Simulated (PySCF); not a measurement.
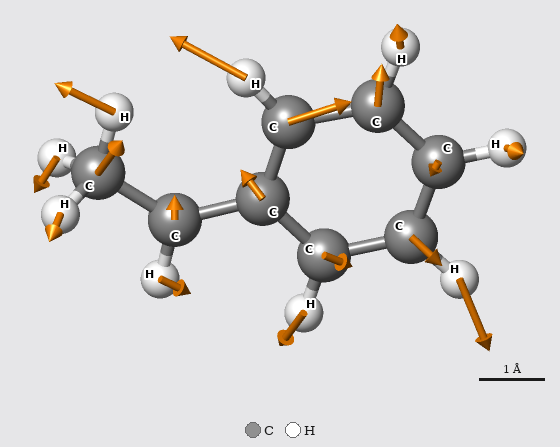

This is a relaxation of C8H9 (charge +1). The starting structure is drawn; orange arrows show the displacements, magnified 30 times. The two geometries are superimposed by the best rigid fit.

The picture is a ball-and-stick view, seen at a tilt.

The start comes from GFN2-xTB. Its atoms were then displaced at random by about 0.01 Å.

These are results of PBE0-D3(BJ)/def2-SVP geometry optimisation, gas phase in PySCF, not measurements. 

Question: What did the optimiser do to the structure, and how much energy did it gain?

Answer: The largest move after the best rigid fit is that of an H atom, 0.045 Å. By element the largest moves are H 0.045 Å, C 0.035 Å. Some distances before and after: C–H 1.041 → 1.091 Å, C–H 1.072 → 1.107 Å, C–C 1.397 → 1.431 Å, C–C 1.405 → 1.377 Å. Bond angles that change, for instance: C–C–H 124.6° → 120.2°, C–C–H 113.0° → 115.8°, C–C–C 117.4° → 119.9°. After 12 geometry steps the energy has fallen by 4.68 kcal/mol. The run took 2.2 min on 1 thread of Arm Neoverse V1, with other jobs on the host.
